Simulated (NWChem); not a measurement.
**Single-point calculation of HBr**

HBr, multiplicity 3, computed with CCSD(T)/cc-pVTZ, UHF (NWChem 7.3.0).

The geometry is that of the parent species in another charge or spin state. The geometry comes from this level: PBE0-D4/def2-TZVP.

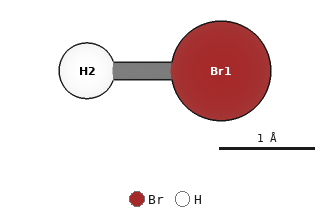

**Figure 1.** The structure as given in the input (ball-and-stick view, seen on its broad side; atoms are numbered from 1 in the order of the input).

**Input file**
```python
from ase.io import read
from ase.calculators.nwchem import NWChem

molecule = read('brh.xyz')

calc = NWChem(
    label='brh',
    theory='tce',
    memory='2200 mb',
    basis='cc-pVTZ',
    basispar='spherical bse',
    scf={'nopen': '2', 'uhf': None, 'thresh': '1e-08', 'maxiter': '80', 'print': 'low'},
    tce={'scf': None, 'ccsd(t)': None, 'freeze': 'core 9', 'maxiter': '60'},
    task='energy',
)
molecule.calc = calc

print("Total energy (eV):", round(molecule.get_potential_energy(), 6))
```

**File brh.xyz**
```
2
BrH
Br    -0.603220     0.217960    -0.305050
H      0.603220    -0.217960     0.305050
```

**File brh.nwi**
```
title "brh"

permanent_dir brh

scratch_dir brh

start brh

geometry units angstrom nocenter noautosym noautoz
  Br -6.0321999999999998e-01 2.1795999999999999e-01 -3.0504999999999999e-01
  H  6.0321999999999998e-01 -2.1795999999999999e-01 3.0504999999999999e-01
end

memory 2200 mb

basis spherical bse noprint
   * library cc-pVTZ
end

scf
  nopen 2
  uhf
  thresh 1e-08
  maxiter 80
  print low
end
tce
  scf
  ccsd(t)
  freeze core 9
  maxiter 60
end

task tce energy
```

Launch command:
```bash
export ASE_NWCHEM_COMMAND="nwchem PREFIX.nwi > PREFIX.nwo"
python run.py
```

**The program's output**
```
Total energy (eV): -70016.857337
```

**Key numbers**

```tsv
quantity	value
outcome	converged
total energy	−2573.072069 hartree
SCF energy	−2572.833175 hartree
CCSD energy	−2573.064886 hartree
correlation energy	−0.238894 hartree
(T) correction	−0.007183 hartree
basis functions	57
⟨S²⟩	2.013
hardware	1 thread of Intel Xeon @ 2.50GHz (Skylake/Cascade Lake), 12 GiB of memory available, shared host
wall time	4.9 min
peak memory	0.4 GiB
```
